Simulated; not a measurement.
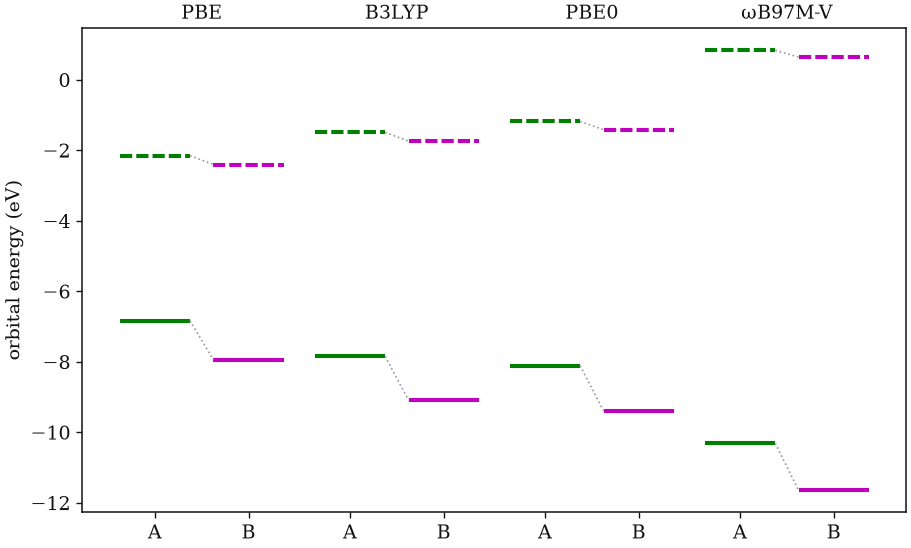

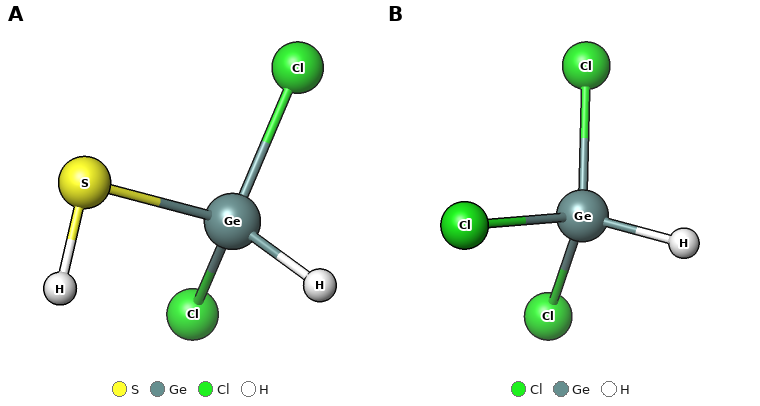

One change: A, GeH₂SCl₂ (SMILES [SH][GeH]([Cl])[Cl]), becomes B, GeHCl₃ (SMILES [Cl][GeH]([Cl])[Cl]). SH on Ge is replaced by Cl. HOMO (solid) and LUMO (dashed) computed in def2-TZVPP at PBE0-D4/def2-TZVP geometries, both minima by their frequencies, gas phase. Empty levels above zero depend strongly on the basis.

Q: What does the change do to HOMO and LUMO?

A: PBE: the HOMO falls by 1.11 eV, the LUMO falls by 0.25 eV, and the separation goes from 4.68 to 5.54 eV. B3LYP: the HOMO falls by 1.24 eV, the LUMO falls by 0.25 eV, and the separation goes from 6.35 to 7.35 eV. PBE0: the HOMO falls by 1.28 eV, the LUMO falls by 0.23 eV, and the separation goes from 6.93 to 7.98 eV. ωB97M-V: the HOMO falls by 1.34 eV, the LUMO falls by 0.19 eV, and the separation goes from 11.15 to 12.29 eV.

Q: Do the functionals agree on the effect?

A: They agree on the direction for both levels; the HOMO shift lies between −1.34 and −1.11 eV and the LUMO shift between −0.25 and −0.19 eV, while the separations themselves differ by up to 6.8 eV between functionals.
